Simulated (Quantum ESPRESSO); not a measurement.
# 2H-WS2 on 2H-MoS2, AA' stacking: a series in the field along the normal, part 3 of 4

Wanted: a table for 2H-WS2 on 2H-MoS2, AA' stacking against the field along the normal, and what can be fitted to it.

Quantum ESPRESSO 7.5; plane-wave DFT, PBE, GBRV ultrasoft pseudopotentials.

So far. Step 2 (Relaxing cell and ions of the reference):  The last row is no step: it is a fresh SCF in the final cell with a new plane-wave basis, +1 meV from the row before.

## 5. Band structure, 0 V/Å

Bands along a path place the edges.

m0.bands.in reads:

```
&control
  prefix = 'm0.bands'
  outdir = './out'
  pseudo_dir = './pseudo'
  calculation = 'bands'
  tefield = .true.
  dipfield = .true.
/
&system
  ibrav = 0
  nat = 6
  ntyp = 3
  ecutwfc = 40
  ecutrho = 200
  occupations = 'smearing'
  smearing = 'fd'
  degauss = 0.002
  edir = 3
  emaxpos = 0.97
  eopreg = 0.04
  eamp = 0.0
  nbnd = 32
/
&electrons
  conv_thr = 1e-07
  mixing_beta = 0.4
  electron_maxstep = 120
  mixing_mode = 'local-TF'
/
ATOMIC_SPECIES
  S   32.0600  s_pbe_v1.4.uspp.F.UPF
  Mo  95.9500  mo_pbe_v1.uspp.F.UPF
  W   183.8400  w_pbe_v1.2.uspp.F.UPF
CELL_PARAMETERS angstrom
  3.15601791800000 0.00000000000000 0.00000000000000
  -1.57800895900000 2.73319169200000 0.00000000000000
  0.00000000000000 0.00000000000000 26.93821797000000
ATOMIC_POSITIONS crystal
  S   0.333333333300 0.666666666700 0.326264900900
  Mo  0.000000000000 0.000000000000 0.384374284800
  S   0.333333333300 0.666666666700 0.442437374400
  S   0.000000000000 0.000000000000 0.553124984500
  W   0.333333333300 0.666666666700 0.611669973600
  S   0.000000000000 0.000000000000 0.670266756600
K_POINTS crystal_b
4
  0.0000000000 0.0000000000 0.0000000000 10
  0.5000000000 0.0000000000 0.0000000000 10
  0.3333333333 0.3333333333 0.0000000000 10
  0.0000000000 0.0000000000 0.0000000000 1
```

On the command line:

```sh
cp -r out/m0.scf.save out/m0.bands.save
cp out/m0.scf.xml out/m0.bands.xml
OMP_NUM_THREADS=1 mpirun -n 4 pw.x -nk 4 -in m0.bands.in > m0.bands.out
```

Log:

```text
[banner, memory and clock lines left out]
Program PWSCF v.7.5 starts

          URL

     Presently no symmetry can be used with electric field

     Atomic positions and unit cell read from directory:
     ./out/m0.bands.save/

     G-vector sticks info

     bravais-lattice index     =            0
     lattice parameter (alat)  =       5.9640  a.u.
     unit-cell volume          =    1568.1046 (a.u.)^3
     number of atoms/cell      =            6
     number of atomic types    =            3
     number of electrons       =        52.00
     number of Kohn-Sham states=           32
     kinetic-energy cutoff     =      40.0000  Ry
     charge density cutoff     =     200.0000  Ry
     Exchange-correlation= SLA  PW   PBE  PBE
                           (   1   4   3   4   0   0   0)

     celldm(1)=   5.964010  celldm(2)=   0.000000  celldm(3)=   0.000000
     celldm(4)=   0.000000  celldm(5)=   0.000000  celldm(6)=   0.000000

     crystal axes: (cart. coord. in units of alat)
               a(1) = (   1.000000   0.000000   0.000000 )
               a(2) = (  -0.500000   0.866025   0.000000 )
               a(3) = (   0.000000   0.000000   8.535509 )

     reciprocal axes: (cart. coord. in units 2 pi/alat)
               b(1) = (  1.000000  0.577350 -0.000000 )
               b(2) = (  0.000000  1.154701  0.000000 )
               b(3) = (  0.000000 -0.000000  0.117158 )

     PseudoPot. # 1 for S  read from file:
     ./pseudo/s_pbe_v1.4.uspp.F.UPF
     Pseudo is Ultrasoft + core correction, Zval =  6.0
     Generated by new atomic code, or converted to UPF format
     Using radial grid of  907 points,  6 beta functions with:
                l(1) =   0
                l(2) =   0
                l(3) =   1
                l(4) =   1
                l(5) =   2
                l(6) =   2
     Q(r) pseudized with  8 coefficients,  rinner =    1.300   1.300   1.300
                                                       1.300   1.300

     PseudoPot. # 2 for Mo read from file:
     ./pseudo/mo_pbe_v1.uspp.F.UPF
     Pseudo is Ultrasoft + core correction, Zval = 14.0
     Generated by new atomic code, or converted to UPF format
     Using radial grid of  889 points,  6 beta functions with:
                l(1) =   0
                l(2) =   0
                l(3) =   1
                l(4) =   1
                l(5) =   2
                l(6) =   2
     Q(r) pseudized with  6 coefficients,  rinner =    1.000   1.000   1.000
                                                       1.000   1.000

     PseudoPot. # 3 for W  read from file:
     ./pseudo/w_pbe_v1.2.uspp.F.UPF
     Pseudo is Ultrasoft + core correction, Zval = 14.0
     Generated by new atomic code, or converted to UPF format
     Using radial grid of  923 points,  8 beta functions with:
                l(1) =   0
                l(2) =   0
                l(3) =   0
                l(4) =   1
                l(5) =   1
                l(6) =   2
                l(7) =   2
                l(8) =   3
     Q(r) pseudized with  6 coefficients,  rinner =    1.350   1.350   1.350
                                                       1.350   1.350   1.350
                                                       1.350

     atomic species   valence    mass     pseudopotential
     S                 6.00    32.06000     S ( 1.00)
     Mo               14.00    95.95000     Mo( 1.00)
     W                14.00   183.84000     W ( 1.00)

     No symmetry found

   Cartesian axes

     site n.     atom                  positions (alat units)
         1        S      tau(   1) = (  -0.0000000   0.5773503   2.7848369  )
         2        Mo     tau(   2) = (   0.0000000   0.0000000   3.2808300  )
         3        S      tau(   3) = (  -0.0000000   0.5773503   3.7764280  )
         4        S      tau(   4) = (   0.0000000   0.0000000   4.7212030  )
         5        W      tau(   5) = (  -0.0000000   0.5773503   5.2209143  )
         6        S      tau(   6) = (   0.0000000   0.0000000   5.7210676  )

     number of k points=    31  Fermi-Dirac smearing, width (Ry)=  0.0020
                       cart. coord. in units 2pi/alat
        k(    1) = (   0.0000000   0.0000000   0.0000000), wk =   0.0645161
        k(    2) = (   0.0500000   0.0288675   0.0000000), wk =   0.0645161
        k(    3) = (   0.1000000   0.0577350   0.0000000), wk =   0.0645161
        k(    4) = (   0.1500000   0.0866025   0.0000000), wk =   0.0645161
        k(    5) = (   0.2000000   0.1154701   0.0000000), wk =   0.0645161
        k(    6) = (   0.2500000   0.1443376   0.0000000), wk =   0.0645161
        k(    7) = (   0.3000000   0.1732051   0.0000000), wk =   0.0645161
        k(    8) = (   0.3500000   0.2020726   0.0000000), wk =   0.0645161
        k(    9) = (   0.4000000   0.2309401   0.0000000), wk =   0.0645161
        k(   10) = (   0.4500000   0.2598076   0.0000000), wk =   0.0645161
        k(   11) = (   0.5000000   0.2886751   0.0000000), wk =   0.0645161
        k(   12) = (   0.4833333   0.3175426   0.0000000), wk =   0.0645161
        k(   13) = (   0.4666667   0.3464102   0.0000000), wk =   0.0645161
        k(   14) = (   0.4500000   0.3752777   0.0000000), wk =   0.0645161
        k(   15) = (   0.4333333   0.4041452   0.0000000), wk =   0.0645161
        k(   16) = (   0.4166667   0.4330127   0.0000000), wk =   0.0645161
        k(   17) = (   0.4000000   0.4618802   0.0000000), wk =   0.0645161
        k(   18) = (   0.3833333   0.4907477   0.0000000), wk =   0.0645161
        k(   19) = (   0.3666667   0.5196152   0.0000000), wk =   0.0645161
        k(   20) = (   0.3500000   0.5484828   0.0000000), wk =   0.0645161
        k(   21) = (   0.3333333   0.5773503   0.0000000), wk =   0.0645161
        k(   22) = (   0.3000000   0.5196152   0.0000000), wk =   0.0645161
        k(   23) = (   0.2666667   0.4618802   0.0000000), wk =   0.0645161
        k(   24) = (   0.2333333   0.4041452   0.0000000), wk =   0.0645161
        k(   25) = (   0.2000000   0.3464102   0.0000000), wk =   0.0645161
        k(   26) = (   0.1666667   0.2886751   0.0000000), wk =   0.0645161
        k(   27) = (   0.1333333   0.2309401   0.0000000), wk =   0.0645161
        k(   28) = (   0.1000000   0.1732051   0.0000000), wk =   0.0645161
        k(   29) = (   0.0666667   0.1154701   0.0000000), wk =   0.0645161
        k(   30) = (   0.0333333   0.0577350   0.0000000), wk =   0.0645161
        k(   31) = (   0.0000000   0.0000000   0.0000000), wk =   0.0645161

     Dense  grid:    75103 G-vectors     FFT dimensions: (  27,  27, 240)

     Smooth grid:    53353 G-vectors     FFT dimensions: (  25,  25, 216)

     The potential is recalculated from file :
[...]
k = 0.4500 0.2598 0.0000 (  6692 PWs)   bands (ev):

   -72.1055 -59.1335 -36.5509 -36.3143 -36.2806 -33.4833 -33.2444 -33.1804
   -10.8470 -10.6267 -10.5524 -10.4164  -4.6176  -4.1094  -3.3638  -3.1539
    -2.6530  -2.2823  -1.4923  -1.4414  -0.3712  -0.1947   0.6187   0.7473
     0.8282   0.9859   4.0044   4.4500   4.8062   5.1298   5.4923   6.0088

          k = 0.5000 0.2887 0.0000 (  6696 PWs)   bands (ev):

   -72.1050 -59.1325 -36.5596 -36.3125 -36.2827 -33.4929 -33.2424 -33.1827
   -10.7718 -10.5727 -10.5183 -10.3952  -4.6989  -4.1714  -3.4232  -3.2153
    -2.6728  -2.3115  -1.5238  -1.4719  -0.3781  -0.2282   0.6461   0.7826
     0.9080   1.0383   4.0225   4.5225   4.8588   5.2773   5.5097   6.0245

          k = 0.4833 0.3175 0.0000 (  6692 PWs)   bands (ev):

   -72.1050 -59.1324 -36.5582 -36.3123 -36.2853 -33.4915 -33.2422 -33.1855
   -10.7649 -10.5677 -10.5137 -10.3916  -4.6815  -4.1549  -3.4295  -3.2285
    -2.6694  -2.3083  -1.5252  -1.4858  -0.3775  -0.2187   0.4887   0.6475
     1.0074   1.1170   4.0270   4.5271   4.8481   5.2878   5.5376   5.9643

          k = 0.4667 0.3464 0.0000 (  6714 PWs)   bands (ev):

   -72.1048 -59.1321 -36.5546 -36.3118 -36.2931 -33.4874 -33.2415 -33.1938
   -10.7448 -10.5531 -10.5000 -10.3811  -4.6298  -4.1060  -3.4499  -3.2672
    -2.6590  -2.2988  -1.5455  -1.5017  -0.3783  -0.1962   0.1949   0.3884
     1.1265   1.2262   4.0333   4.5460   4.8153   5.3142   5.6098   5.8156

          k = 0.4500 0.3753 0.0000 (  6730 PWs)   bands (ev):

   -72.1046 -59.1315 -36.5487 -36.3110 -36.3052 -33.4807 -33.2405 -33.2072
   -10.7127 -10.5305 -10.4778 -10.3643  -4.5452  -4.0260  -3.4886  -3.3281
    -2.6409  -2.2835  -1.5910  -1.4922  -0.3876  -0.1873  -0.1393   0.0729
     1.2132   1.3192   4.0233   4.5893   4.7574   5.3453   5.5601   5.7838

          k = 0.4333 0.4041 0.0000 (  6740 PWs)   bands (ev):

   -72.1043 -59.1309 -36.5405 -36.3212 -36.3099 -33.4715 -33.2392 -33.2249
   -10.6709 -10.5020 -10.4480 -10.3426  -4.4299  -3.9174  -3.5491  -3.4050
    -2.6146  -2.2639  -1.6289  -1.4700  -0.5533  -0.3955  -0.2814  -0.1507
     1.2796   1.4008   3.9816   4.6331   4.6975   5.2813   5.4595   5.8893

          k = 0.4167 0.4330 0.0000 (  6760 PWs)   bands (ev):

   -72.1040 -59.1301 -36.5303 -36.3405 -36.3087 -33.4600 -33.2461 -33.2376
   -10.6222 -10.4705 -10.4124 -10.3178  -4.2876  -3.7853  -3.6277  -3.4902
    -2.5804  -2.2437  -1.6452  -1.4439  -0.9335  -0.6671  -0.4108  -0.1643
     1.3416   1.4813   3.9055   4.5211   4.7815   5.0823   5.5184   5.7517

          k = 0.4000 0.4619 0.0000 (  6762 PWs)   bands (ev):

   -72.1036 -59.1293 -36.5182 -36.3615 -36.3074 -33.4466 -33.2697 -33.2361
   -10.5706 -10.4385 -10.3739 -10.2918  -4.1235  -3.7340  -3.6187  -3.5737
    -2.5409  -2.2302  -1.6390  -1.4719  -1.2471  -1.0308  -0.4516  -0.1996
     1.4101   1.5696   3.8024   4.3598   4.8510   4.9454   5.5807   5.6148

          k = 0.3833 0.4907 0.0000 (  6760 PWs)   bands (ev):

   -72.1032 -59.1285 -36.5045 -36.3836 -36.3061 -33.4315 -33.2942 -33.2346
   -10.5205 -10.4090 -10.3364 -10.2670  -3.9477  -3.8174  -3.6625  -3.4442
    -2.5053  -2.2402  -1.7190  -1.6338  -1.3688  -1.2774  -0.4946  -0.2589
     1.4881   1.6691   3.6848   4.1813   4.7317   5.0388   5.4535   5.7164

          k = 0.3667 0.5196 0.0000 (  6754 PWs)   bands (ev):

   -72.1030 -59.1279 -36.4898 -36.4053 -36.3050 -33.4155 -33.3180 -33.2333
   -10.4773 -10.3844 -10.3045 -10.2459  -3.9006  -3.7676  -3.7260  -3.2651
    -2.5049  -2.3038  -1.9341  -1.7720  -1.4679  -1.2663  -0.5281  -0.3364
     1.5689   1.7728   3.5705   4.0104   4.6319   5.1455   5.3647   5.8173

          k = 0.3500 0.5485 0.0000 (  6758 PWs)   bands (ev):

   -72.1028 -59.1274 -36.4758 -36.4243 -36.3042 -33.4007 -33.3381 -33.2324
   -10.4469 -10.3678 -10.2827 -10.2311  -3.9497  -3.7813  -3.6140  -3.0995
    -2.5997  -2.3823  -2.0341  -1.9314  -1.4302  -1.2606  -0.5330  -0.4207
     1.6351   1.8594   3.4831   3.8806   4.5753   5.2268   5.3131   5.8943

          k = 0.3333 0.5774 0.0000 (  6768 PWs)   bands (ev):

   -72.1027 -59.1273 -36.4684 -36.4336 -36.3038 -33.3934 -33.3474 -33.2321
   -10.4354 -10.3617 -10.2747 -10.2256  -3.9679  -3.7980  -3.5535  -3.0155
    -2.6778  -2.4249  -2.0654  -1.9700  -1.4014  -1.2668  -0.5029  -0.4863
     1.6623   1.8953   3.4492   3.8305   4.5582   5.2670   5.2887   5.9242

          k = 0.3000 0.5196 0.0000 (  6780 PWs)   bands (ev):

   -72.1030 -59.1280 -36.4851 -36.4087 -36.3054 -33.4103 -33.3214 -33.2336
   -10.4914 -10.3900 -10.3135 -10.2499  -3.8880  -3.7330  -3.7030  -3.2405
    -2.4509  -2.2136  -2.0540  -1.8459  -1.5060  -1.2649  -0.5064  -0.3104
     1.5453   1.7459   3.5815   4.0151   4.6047   5.1133   5.3425   5.7961

          k = 0.2667 0.4619 0.0000 (  6738 PWs)   bands (ev):

   -72.1042 -59.1306 -36.4950 -36.3713 -36.3094 -33.4212 -33.2806 -33.2386
   -10.6726 -10.4922 -10.4344 -10.3181  -3.8831  -3.6364  -3.4830  -3.4574
    -2.3024  -2.0692  -1.7991  -1.6607  -1.4919  -1.3208  -0.2928  -0.0592
     1.2901   1.4400   3.8106   4.2907   4.6810   4.7936   5.3723   5.5158

          k = 0.2333 0.4041 0.0000 (  6736 PWs)   bands (ev):

   -72.1061 -59.1349 -36.4855 -36.3343 -36.3166 -33.4105 -33.2472 -33.2395
   -10.9709 -10.7235 -10.5771 -10.4230  -3.8668  -3.5278  -3.2178  -3.0879
    -2.4079  -2.0778  -1.8015  -1.4868  -1.2054  -1.0065   0.0136   0.1956
     1.0572   1.1821   3.7870   4.3125   4.4607   4.7411   5.1997   5.3918

          k = 0.2000 0.3464 0.0000 (  6688 PWs)   bands (ev):

   -72.1088 -59.1410 -36.4556 -36.3261 -36.2996 -33.3773 -33.2592 -33.2012
   -11.3488 -11.0449 -10.7351 -10.5534  -3.7100  -3.4298  -2.7186  -2.6520
    -2.5139  -2.1203  -1.8453  -1.4875  -0.7233  -0.5746   0.3011   0.4281
     0.9105   1.0389   3.5716   4.0952   4.3247   4.6305   4.9841   5.2566

          k = 0.1667 0.2887 0.0000 (  6680 PWs)   bands (ev):

   -72.1121 -59.1482 -36.4092 -36.3379 -36.2689 -33.3255 -33.2734 -33.1676
   -11.7572 -11.4020 -10.9019 -10.6941  -3.6313  -3.2428  -2.7528  -2.2614
    -2.0924  -1.9695  -1.6919  -1.3738  -0.3662  -0.2725   0.4793   0.6501
     0.8830   1.0078   3.5059   3.9695   4.2289   4.4488   4.7640   5.0691

          k = 0.1333 0.2309 0.0000 (  6668 PWs)   bands (ev):

   -72.1155 -59.1559 -36.3526 -36.3503 -36.2434 -33.2885 -33.2622 -33.1395
   -12.1509 -11.7514 -11.0619 -10.8307  -3.8387  -3.2437  -2.4887  -2.0702
    -1.8252  -1.4509  -1.1832  -1.0475  -0.3059  -0.2726   0.5417   0.8151
     1.0706   1.1815   3.6498   4.0479   4.1903   4.3444   4.6093   4.8821

          k = 0.1000 0.1732 0.0000 (  6650 PWs)   bands (ev):

   -72.1188 -59.1631 -36.3618 -36.2945 -36.2233 -33.3027 -33.1973 -33.1175
   -12.4934 -12.0581 -11.2013 -10.9504  -4.1595  -3.4615  -1.9857  -1.7244
    -1.5353  -1.0293  -0.6059  -0.5380  -0.4829  -0.4723   0.5218   0.8730
     1.3074   1.5580   3.9307   4.1641   4.3086   4.4011   4.6088   4.7500

          k = 0.0667 0.1155 0.0000 (  6624 PWs)   bands (ev):

   -72.1214 -59.1690 -36.3714 -36.2440 -36.2088 -33.3144 -33.1410 -33.1018
   -12.7576 -12.2957 -11.3089 -11.0434  -4.4463  -3.6982  -1.4674  -1.3310
    -1.2106  -0.7072  -0.6963  -0.5961  -0.1444  -0.0631   0.4477   0.8129
     1.4411   1.9230   4.2835   4.3000   4.5154   4.5644   4.7147   4.7601

          k = 0.0333 0.0577 0.0000 (  6616 PWs)   bands (ev):

   -72.1232 -59.1729 -36.3778 -36.2097 -36.2003 -33.3220 -33.1029 -33.0925
   -12.9239 -12.4458 -11.3767 -11.1021  -4.6371  -3.8655  -1.0691  -1.0228
    -0.9192  -0.8619  -0.8508  -0.1433   0.1279   0.2359   0.3505   0.6203
     1.4844   2.1482   4.4361   4.5959   4.6162   4.6775   4.7743   4.8256

          k = 0.0000 0.0000 0.0000 (  6595 PWs)   bands (ev):

   -72.1238 -59.1743 -36.3800 -36.1974 -36.1974 -33.3247 -33.0894 -33.0894
   -12.9807 -12.4971 -11.3998 -11.1222  -4.7036  -3.9250  -0.9173  -0.9173
    -0.9046  -0.9046  -0.7905   0.2160   0.2160   0.3203   0.3332   0.3332
     1.4906   2.2181   4.5071   4.5071   4.7341   4.7341   4.8351   4.8351

     XML data file, pseudopotentials, collected wavefunctions

                                        0.00s GPU  (     616 calls)
[key lines of the parts left out:]
Dipole field          0.0000 Ry au,
```

Run time: 42 s. Hardware: 4 MPI ranks of Arm Neoverse V1, shared host; peak memory 0.43 GiB.

Band numbers count within the set of bands kept for display. Electronic bands along the path, in eV, zero at the highest filled level of the SCF mesh; v1 is the highest filled band, c1 the lowest empty one:

```csv
point,v4,v3,v2,v1,c1,c2,c3,c4
Γ,-1.88,-1.88,-0.73,0.00,2.29,2.29,2.52,2.52
M,-1.57,-1.44,-1.31,-1.18,1.80,2.30,2.64,3.06
K,-2.72,-2.70,-0.56,-0.32,1.23,1.61,2.34,3.05
Γ,-1.88,-1.88,-0.73,0.00,2.29,2.29,2.52,2.52
```

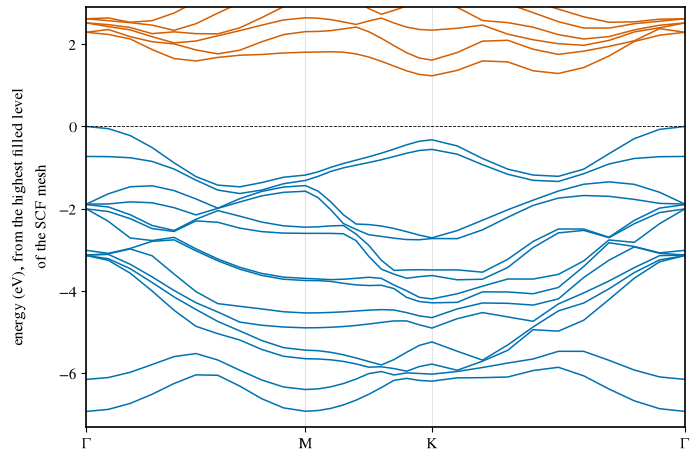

Electronic bands along the path; lines of filled and empty bands in two colours.

Along this path the valence top lies at Γ and the conduction bottom at K.

## 6. Self-consistent run, 0.05 V/Å

m1.scf.in reads:

```
&control
  prefix = 'm1.scf'
  outdir = './out'
  pseudo_dir = './pseudo'
  calculation = 'scf'
  tprnfor = .true.
  tefield = .true.
  dipfield = .true.
/
&system
  ibrav = 0
  nat = 6
  ntyp = 3
  ecutwfc = 40
  ecutrho = 200
  occupations = 'smearing'
  smearing = 'fd'
  degauss = 0.002
  edir = 3
  emaxpos = 0.97
  eopreg = 0.04
  eamp = 0.00097235
  nbnd = 32
/
&electrons
  conv_thr = 1e-09
  mixing_beta = 0.4
  electron_maxstep = 120
  mixing_mode = 'plain'
  startingpot = 'file'
/
ATOMIC_SPECIES
  S   32.0600  s_pbe_v1.4.uspp.F.UPF
  Mo  95.9500  mo_pbe_v1.uspp.F.UPF
  W   183.8400  w_pbe_v1.2.uspp.F.UPF
CELL_PARAMETERS angstrom
  3.15601791800000 0.00000000000000 0.00000000000000
  -1.57800895900000 2.73319169200000 0.00000000000000
  0.00000000000000 0.00000000000000 26.93821797000000
ATOMIC_POSITIONS crystal
  S   0.333333333300 0.666666666700 0.326264900900
  Mo  0.000000000000 0.000000000000 0.384374284800
  S   0.333333333300 0.666666666700 0.442437374400
  S   0.000000000000 0.000000000000 0.553124984500
  W   0.333333333300 0.666666666700 0.611669973600
  S   0.000000000000 0.000000000000 0.670266756600
K_POINTS automatic
  12 12 1 0 0 0
```

On the command line:

```sh
cp -r out/m0.scf.save out/m1.scf.save
OMP_NUM_THREADS=1 mpirun -n 4 pw.x -nk 4 -in m1.scf.in > m1.scf.out
```

Log:

```text
[banner, memory and clock lines left out]
Program PWSCF v.7.5 starts
[...]
number of electrons       =        52.00
     number of Kohn-Sham states=           32
     kinetic-energy cutoff     =      40.0000  Ry
     charge density cutoff     =     200.0000  Ry
[...]
number of k points=    74  Fermi-Dirac smearing, width (Ry)=  0.0020
[...]
Dense  grid:    75103 G-vectors     FFT dimensions: (  27,  27, 240)
[...]
The initial density is read from file :
[...]
negative rho (up, down):  6.877E-02 0.000E+00
[...]
Starting wfcs are   42 randomized atomic wfcs
[...]
negative rho (up, down):  6.882E-02 0.000E+00
[...]
estimated scf accuracy    <       0.00439810 Ry
[...]
negative rho (up, down):  6.883E-02 0.000E+00
[...]
estimated scf accuracy    <       0.05297518 Ry
[...]
negative rho (up, down):  6.883E-02 0.000E+00
[...]
estimated scf accuracy    <       0.00009791 Ry
[...]
negative rho (up, down):  6.882E-02 0.000E+00
[...]
estimated scf accuracy    <       0.00001963 Ry
[...]
negative rho (up, down):  6.881E-02 0.000E+00
[...]
estimated scf accuracy    <       0.00000398 Ry
[...]
negative rho (up, down):  6.879E-02 0.000E+00
[...]
estimated scf accuracy    <       0.00000092 Ry
[...]
negative rho (up, down):  6.878E-02 0.000E+00
[...]
estimated scf accuracy    <       0.00000017 Ry
[...]
negative rho (up, down):  6.877E-02 0.000E+00
[...]
estimated scf accuracy    <       0.00000010 Ry
[...]
negative rho (up, down):  6.877E-02 0.000E+00
[...]
estimated scf accuracy    <          5.9E-09 Ry
[...]
negative rho (up, down):  6.877E-02 0.000E+00
[...]
estimated scf accuracy    <          4.5E-09 Ry
[...]
negative rho (up, down):  6.877E-02 0.000E+00
[...]
Computed dipole along edir(3) :
        Dipole                0.0500 Ry au,          0.1272 Debye
        Dipole field          0.0004 Ry au,
        E field amplitude [Ha a.u.]:  9.7235E-04
        Potential amp.        0.0558 Ry
        Total length         48.8696 bohr
[...]
the Fermi energy is     2.8295 ev
!    total energy              =    -395.24152667 Ry
     estimated scf accuracy    <          5.8E-11 Ry
     smearing contrib. (-TS)   =      -0.00000000 Ry
     internal energy E=F+TS    =    -395.24152667 Ry
[...]
one-electron contribution =   -3278.05937647 Ry
     hartree contribution      =    1644.02582401 Ry
     xc contribution           =     -94.54719388 Ry
     ewald contribution        =    1333.33929692 Ry
     electric field correction =      -0.00007725 Ry
     convergence has been achieved in  11 iterations
     negative rho (up, down):  6.877E-02 0.000E+00
[...]
Total force =     0.007263     Total SCF correction =     0.000031
[...]
```

Wall time 2 min (4 MPI ranks); peak memory 1.1 GiB; 7.8 min of CPU time.

Read from the output:

* free energy: -5377.5349 eV
* Fermi energy: 2.829 eV
* dipole along the normal: 0.02648 e·Å
* valence top, on the run's zero: 2.229 eV
* conduction bottom, on the run's zero: 3.432 eV
* gap by band count: 1.203 eV

[end of part 3 of 4]

[Logs are printed without paths, hosts, clocks, repeated set-up lines and the standing remarks that a program may print on its own settings, such as how far it seeks lower states.]

[Hosts, paths, dates, database ids (printed as entryN), source tags and the programs' standing remarks are cut or masked in the printed files.]

[Maps of the electrostatic potential energy from the unnamed code leave out the sawtooth potential of an applied field or a dipole correction, so their vacuum need not be flat; planar profiles and work functions include it.]
